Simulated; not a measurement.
# Calculations on SiN2H9F

### Relaxation

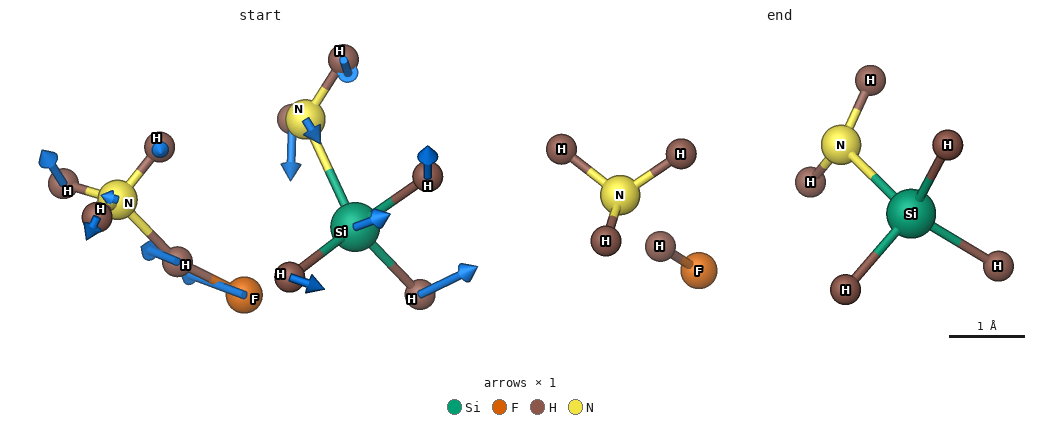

The structure of SiN$_{2}$H$_{9}$F (started from a transition state, displaced along its imaginary mode) before (left) and after (right) a relaxation, at one scale. The blue arrows give the displacements, at their true length.

The picture is a ball-and-stick view, seen at a tilt.

All numbers below come from RKS PBE0-D4/def2-TZVP. (force threshold 0.005 eV/Å; at most 200 steps)

Question: Describe what moved and what it gained.

Answer: The F atom moves most after the best rigid fit: 1.39 Å. Largest moves by element: F 1.39 Å, H 1.05 Å, Si 0.64 Å, N 0.41 Å. Near-neighbour distances that change, for instance: F–Si 2.151 → 3.973 Å, H–N 1.262 → 1.569 Å, F–H 1.115 → 0.982 Å, H–N 0.912 → 1.020 Å. Bond angles that change, for instance: H–Si–N 96.5° → 107.5°, H–Si–H 99.0° → 109.6°, H–Si–H 115.0° → 107.6°. After 20 accepted moves (22 points after the start) the energy has fallen by 0.879 eV. Largest force component: 6.1 eV/Å at the start, 0.004 eV/Å at the end. The line search rejected the trial steps at points 7, 14 of the run, counted from 0. The run took 24 s on 8 threads of Intel Xeon Platinum 8488C, with other jobs on the host.

### Relaxation

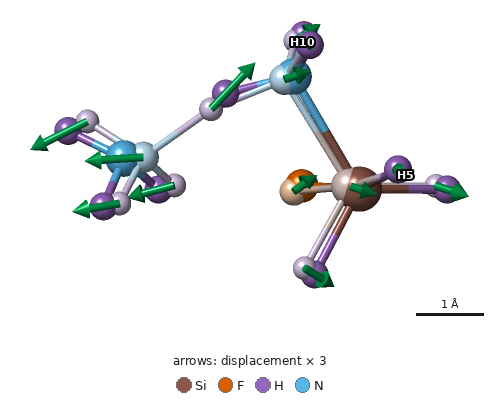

This is a relaxation of SiN₂H₉F (started from a transition state, displaced along its imaginary mode). The starting structure is drawn faded, the final one solid; green arrows show the displacements, magnified 3 times. The two geometries are superimposed by the best rigid fit.

The picture is a ball-and-stick view, seen from a free direction.

The calculation used an electronic-structure code, RKS PBE0-D4/def2-TZVP.

Input file:
```yaml
crystal:
  periodic: [false, false, false]
  atoms:
    - {symbol: Si, position_ang: [-0.831025, -1.157242, 0.136768]}
    - {symbol: F, position_ang: [0.762182, -1.359956, -0.296912]}
    - {symbol: H, position_ang: [-1.211892, -0.879137, -1.276636]}
    - {symbol: H, position_ang: [-0.783880, -2.544025, 0.768370]}
    - {symbol: H, position_ang: [-2.267177, -0.866130, 0.660208]}
    - {symbol: H, position_ang: [0.288310, 0.959942, 0.164004]}
    - {symbol: N, position_ang: [-0.198651, 0.371660, 1.075526]}
    - {symbol: H, position_ang: [1.247189, 0.261081, -1.074985]}
    - {symbol: N, position_ang: [1.010018, 1.146248, -0.937441]}
    - {symbol: H, position_ang: [-0.916950, 0.787618, 1.684785]}
    - {symbol: H, position_ang: [0.525540, 0.049137, 1.680764]}
    - {symbol: H, position_ang: [1.873966, 1.762720, -0.852349]}
    - {symbol: H, position_ang: [0.502370, 1.468183, -1.732102]}
basis:
  gaussian: {orbitals: def2-TZVP}
hamiltonian: {xc: pbe0, dispersion: d4}
relax: {f_tol: 0.005, max_steps: 200}
```

Command:
```bash
dft run in.yaml --threads 8 --pin off --events-out ev --progress --plain --max-ram 19148MiB
```

Q: What did the optimiser do to the structure, and how much energy did it gain?

A: The largest moves after the best rigid fit, 0.32 Å, are those of H6 and H12. Largest moves by element: H 0.32 Å, N 0.30 Å, F 0.15 Å, Si 0.14 Å. Some distances before and after: H6–N9 1.330 → 1.871 Å, H6–N7 1.189 → 1.044 Å, H8–N9 0.927 → 1.017 Å, Si1–N7 1.902 → 1.970 Å. Among the angles between lasting bonds that change: H6–N7–H10 122.6° → 111.1°, F2–Si1–H5 173.9° → 165.1°, Si1–N7–H6 98.9° → 105.9°. Over 22 geometry steps the energy falls by 18.8 kcal/mol. Largest force component: 6.7 eV/Å at the start, 0.0028 eV/Å at the end. The run took 23 s on 8 threads of Intel Xeon Platinum 8488C, with other jobs on the host.

### Reaction

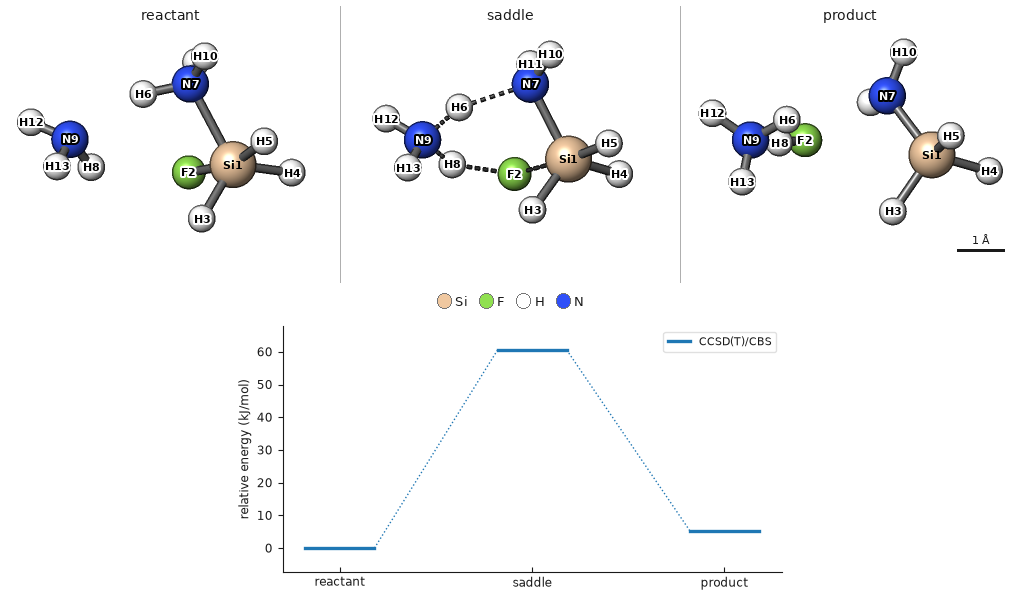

A reaction step of SiN$_{2}$H$_{9}$F, with its energy diagram. The picture is a ball-and-stick view, seen face on. Dashed sticks mark bonds that form or break.

Stationary points at PBE0-D4/def2-TZVP, single-point energies with CCSD(T)/CBS (def2-TZVPP where no basis is named). The energies are electronic, without zero-point or thermal terms, and both ends are the minima reached downhill from the saddle, with any fragments still in contact. CCSD(T)/CBS stands for a frozen-core estimate: MP2 correlation extrapolated from def2-TZVPP and def2-QZVPP, CCSD(T) minus MP2 from the smaller set.

**What happens, and what does it cost?**

Counted by bonded pieces, the reactant holds NH₃ + SiH₆NF and the product holds HF + NH₃ + SiH₅N. From the reactant over the saddle to the product, bonds form: F2–H8 (2.21 → 1.48 → 0.98 Å), H6–N9 (1.87 → 1.11 → 1.02 Å). Bonds break: Si1–F2 (1.71 → 1.90 → 3.97 Å), H6–N7 (1.04 → 1.62 → 2.29 Å), H8–N9 (1.02 → 1.08 → 1.57 Å). The saddle has one imaginary mode, 240i cm⁻¹. With CCSD(T)/CBS the barrier is 60.5 kJ/mol from the reactant and 55.2 kJ/mol from the product, and the product lies 5.3 kJ/mol above the reactant.
